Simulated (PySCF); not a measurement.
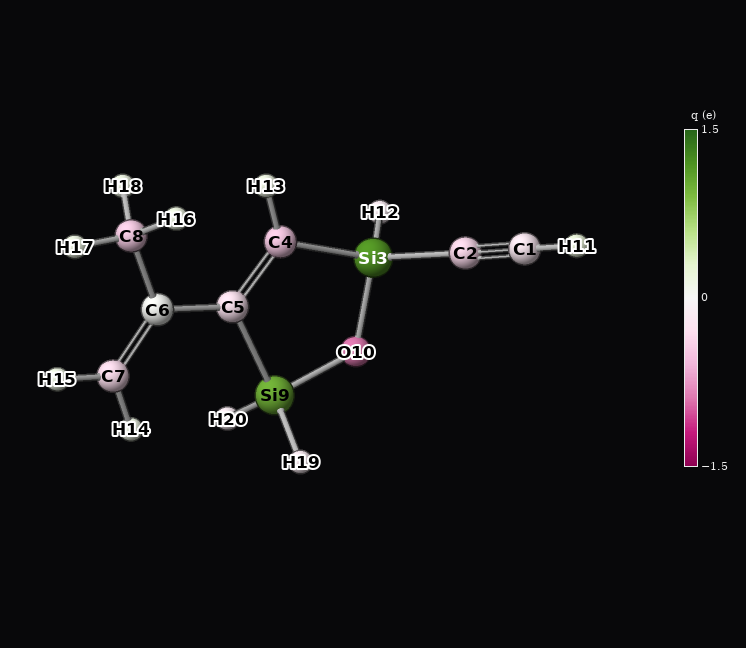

Atoms are coloured by their IAO charges. Computed geometry: GFN2-xTB optimisation. No frequency run is at hand to confirm it as a minimum. Method: PBE0/pcSseg-1, gas phase (PySCF 2.14.0).

Give the IAO charges atom by atom.

```
atom  value (e)
  C1      −0.18
  C2      −0.34
 Si3       1.14
  C4      −0.45
  C5      −0.25
  C6       0.03
  C7      −0.31
  C8      −0.43
 Si9       0.98
 O10      −0.89
 H11       0.20
 H12      −0.13
 H13       0.15
 H14       0.14
 H15       0.15
 H16       0.15
 H17       0.15
 H18       0.15
 H19      −0.14
 H20      −0.14
```

The geometry is semi-empirical. Around Si such bond lengths and angles can be off by a tenth of an ångström or more and by several degrees, and values that hang on the shape move with them.

Time and hardware: the PBE0/pcSseg-1 NMR shielding run behind this (20 atoms in its input) took 92 s on one thread of Arm Neoverse N1, with a peak memory of 0.99 GiB. The host was shared, so the time is rough.
